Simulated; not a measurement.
# One shape, several levels: triplet AlH2Br

Aim: a comparison of 6 runs (UB2PLYP/STO-3G, UBHLYP/STO-3G, UBLYP/STO-3G, UHSE06/STO-3G, UBCCD(T)/STO-3G, UCCSDT/STO-3G) of triplet AlH2Br. 

Program for the calculation: unnamed code.

58 further runs of the same task are left out: 7 that didn't finish, 51 set aside as unsound or not needed.

**1. The system as given**

The species is AlH2Br (4 atoms), meant as a triplet with charge 0. SMILES of the parent species: `[AlH2][Br]`. The coordinates come from a PBE0-D4/def2-TZVP relaxation. That shape belongs to the parent species and isn't relaxed for this state.

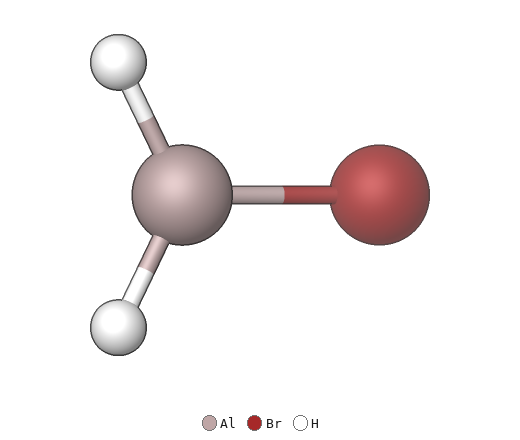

Viewed from a chosen angle; aluminium light grey, bromine red, hydrogen white.

**2. The energy at UB2PLYP/STO-3G (run 1)**

run.yaml

```yaml
basis:
  gaussian:
    orbitals: STO-3G
crystal:
  periodic: [false, false, false]
  atoms:
    - {symbol: Al, position_ang: [-0.148300, -0.064700, -0.110300]}
    - {symbol: Br, position_ang: [1.684900, 0.496600, 1.079700]}
    - {symbol: H, position_ang: [-0.561600, -1.584800, -0.139200]}
    - {symbol: H, position_ang: [-0.919700, 1.092700, -0.850400]}
magnetization:
  spin_polarized: true
  initial_magnetization: 2
hamiltonian:
  xc: {name: B2PLYP}
correlation:
  frozen_orbitals: {Al: 5, Br: 9, H: 0}
accuracy: high
```

Launch:

```
$ dft run run.yaml --threads 1 --pin off --max-ram 2610MiB --events-out events.jsonl --progress --plain --runs-dir runs
```

The program printed:

```text
Warning: RAYON_NUM_THREADS=1 ignored (pool sized by the plan → 1); use --threads N
Functional definition: B2PLYP
  name "B2PLYP"
  parameter a = 0.53
  parameter c = 0.27
  exchange = (1 - a)*b88_x + a*exact_x
  correlation = (1 - c)*lyp_c + c*(mp2_os + mp2_ss)
413 factors; integrals over basis functions are off by at most 1.5e-8 eV
mean field evaluation 1: about -75809.0837 eV, gradient 8.5e0 eV
mean field evaluation 2: about -75809.1159 eV, gradient 8.5e0 eV
mean field evaluation 4: about -75809.9307 eV, gradient 1.0e0 eV
mean field evaluation 8: about -75809.9889 eV, gradient 2.2e-2 eV
mean field evaluation 16: about -75810.6624 eV, gradient 4.6e0 eV
mean field evaluation 32: about -75810.9089 eV, gradient 1.6e0 eV
mean field -75811.02260954 eV, -2786.0036943439 hartree, gradient 5.2e-8 eV, S^2 2.002657; 6 other end points of the search recorded, 0 dependent functions left out
14 core orbitals not correlated: weight in the atoms' cores, before any rotation towards them, 0.999 or more for the frozen orbitals, at most 0.000 for the correlated occupied ones
reference -75811.02262661 eV, -2786.0036949710 hartree; 12, 10 occupied and 3, 5 virtual orbitals, 413 factors
second order -1.40677354 eV of doubles, -0.00000000 eV of singles
Total energy: -75811.40245546 eV, -2786.0176534240 hartree
```

It took 4.2 s on 1 thread of Arm Neoverse V1, shared host; peak memory 0.15 GiB.

**3. The energy at UBHLYP/STO-3G (run 2)**

molecule.yaml

```yaml
crystal:
  periodic: [false, false, false]
  atoms:
    - {symbol: Al, position_ang: [-0.148300, -0.064700, -0.110300]}
    - {symbol: Br, position_ang: [1.684900, 0.496600, 1.079700]}
    - {symbol: H, position_ang: [-0.561600, -1.584800, -0.139200]}
    - {symbol: H, position_ang: [-0.919700, 1.092700, -0.850400]}
basis:
  gaussian: {orbitals: STO-3G}
total_charge: 0
magnetization: {spin_polarized: true, initial_magnetization: 2}
hamiltonian: {xc: {name: BHLYP}}
accuracy: high
```

Launch:

```
$ dft run molecule.yaml --threads 1 --pin off --max-ram 2610MiB --events-out events.jsonl --progress --plain --runs-dir runs
```

The program printed:

```text
Warning: RAYON_NUM_THREADS=1 ignored (pool sized by the plan → 1); use --threads N
Functional definition: BHLYP
  name "BHLYP"
  parameter a = 0.5
  exchange = (1 - a)*b88_x + a*exact_x
  correlation = lyp_c
413 factors; integrals over basis functions are off by at most 1.5e-8 eV
mean field evaluation 1: about -75825.2251 eV, gradient 8.6e0 eV
mean field evaluation 2: about -75825.6976 eV, gradient 5.8e0 eV
mean field evaluation 4: about -75826.0728 eV, gradient 7.0e-1 eV
mean field evaluation 8: about -75826.1243 eV, gradient 1.1e-2 eV
mean field evaluation 16: about -75826.7593 eV, gradient 4.6e0 eV
mean field evaluation 32: about -75826.3785 eV, gradient 3.6e0 eV
mean field -75827.12975382 eV, -2786.5956209785 hartree, gradient 1.5e-8 eV, S^2 2.003047; 6 other end points of the search recorded, 0 dependent functions left out
reference -75827.12977201 eV, -2786.5956216469 hartree; 26, 24 occupied and 3, 5 virtual orbitals, 413 factors
Total energy: -75827.12977201 eV, -2786.5956216469 hartree
```

Run time: 3.6 s. Hardware: 1 thread of Arm Neoverse V1, shared host; peak memory 0.14 GiB.

**4. The energy at UBLYP/STO-3G (run 3)**

job.yaml

```yaml
crystal:
  periodic: [false, false, false]
  atoms:
    - {symbol: Al, position_ang: [-0.148300, -0.064700, -0.110300]}
    - {symbol: Br, position_ang: [1.684900, 0.496600, 1.079700]}
    - {symbol: H, position_ang: [-0.561600, -1.584800, -0.139200]}
    - {symbol: H, position_ang: [-0.919700, 1.092700, -0.850400]}
basis:
  gaussian: {orbitals: STO-3G}
magnetization: {spin_polarized: true, initial_magnetization: 2}
hamiltonian: {xc: {name: BLYP}}
accuracy: high
```

Launch:

```
$ dft run job.yaml --threads 1 --pin off --max-ram 2610MiB --events-out events.jsonl --progress --plain --runs-dir runs
```

The program printed:

```text
Warning: RAYON_NUM_THREADS=1 ignored (pool sized by the plan → 1); use --threads N
Functional definition: BLYP
  name "BLYP"
  parameter beta = 0.0042
  parameter a = 0.04918
  parameter b = 0.132
  parameter c = 0.2533
  parameter d = 0.349
  exchange = b88_x(beta = beta)
  correlation = lyp_c(a = a, b = b, c = c, d = d)
413 factors; integrals over basis functions are off by at most 1.5e-8 eV
mean field evaluation 1: about -75819.1576 eV, gradient 9.9e0 eV
mean field evaluation 2: about -75816.9080 eV, gradient 1.3e1 eV
mean field evaluation 4: about -75820.2360 eV, gradient 3.9e0 eV
mean field evaluation 8: about -75820.4893 eV, gradient 1.8e-1 eV
mean field evaluation 16: about -75820.4898 eV, gradient 1.9e-5 eV
mean field evaluation 32: about -75819.8210 eV, gradient 4.4e0 eV
mean field -75820.48979090 eV, -2786.3516068417 hartree, gradient 2.4e-8 eV, S^2 2.000813; 5 other end points of the search recorded, 0 dependent functions left out
reference -75820.48982712 eV, -2786.3516081728 hartree; 26, 24 occupied and 3, 5 virtual orbitals, 413 factors
Total energy: -75820.48982712 eV, -2786.3516081728 hartree
```

Wall time 4.8 s (1 thread of Arm Neoverse V1, shared host); peak memory 0.14 GiB.

Runs 4 to 5 aren't shown in full; the table further down has their settings and results.

**5. The energy at UCCSDT/STO-3G (run 6)**

molecule.yaml

```yaml
crystal:
  periodic: [false, false, false]
  atoms:
    - symbol: Al
      position_ang: [-0.148300, -0.064700, -0.110300]
    - symbol: Br
      position_ang: [1.684900, 0.496600, 1.079700]
    - symbol: H
      position_ang: [-0.561600, -1.584800, -0.139200]
    - symbol: H
      position_ang: [-0.919700, 1.092700, -0.850400]
basis:
  gaussian:
    orbitals: STO-3G
total_charge: 0
magnetization:
  spin_polarized: true
  initial_magnetization: 2
correlation:
  method: ccsdt
  frozen_orbitals: {Al: 5, Br: 9, H: 0}
accuracy: high
scf:
  omitted_lower_state_checks: [cluster_reference, increment]
```

Launch:

```
$ dft run molecule.yaml --threads 1 --pin off --max-ram 2610MiB --events-out events.jsonl --progress --plain --runs-dir runs
```

The program printed:

```text
Warning: RAYON_NUM_THREADS=1 ignored (pool sized by the plan → 1); use --threads N
[... 17 lines left out ...]
14 core orbitals not correlated: weight in the atoms' cores, before any rotation towards them, 0.999 or more for the frozen orbitals, at most 0.000 for the correlated occupied ones
[... 41 lines left out ...]
Total energy: -75774.60932842 eV, -2784.6655309443 hartree
Checks for a lower state left out: cluster_reference, increment
```

Wall time 4.5 s (1 thread of Arm Neoverse V1, shared host); peak memory 0.1 GiB.

**6. The series**

```tsv
run	level	frozen core orbitals	energy (Eh)	⟨S²⟩	wall time
1	UB2PLYP/STO-3G	14	-2786.017653	2.003	4.2 s
2	UBHLYP/STO-3G	–	-2786.595622	2.003	3.6 s
3	UBLYP/STO-3G	–	-2786.351608	2.001	4.8 s
4	UHSE06/STO-3G	–	-2786.156018	2.001	3.9 s
5	UBCCD(T)/STO-3G	14	-2784.664816	2.021	2.9 s
6	UCCSDT/STO-3G	14	-2784.665531	2.021	4.5 s
```

**7. Outcome**

| quantity | value |
| --- | --- |
| run 6: total energy | -2784.66553 Eh |
| run 6: correlation energy (14 core orbitals frozen) | -55.4 mEh |
| run 6: ⟨S²⟩ of the reference determinant | 2.021 |
| run 6: T1 diagnostic | 0.057 |

Totals of different functionals can't be ranked against each other. In runs 1, 2, 3, 4, 5, 6 the basis is minimal, so the values are rough. All runs together took 24 s, the longest 4.8 s.
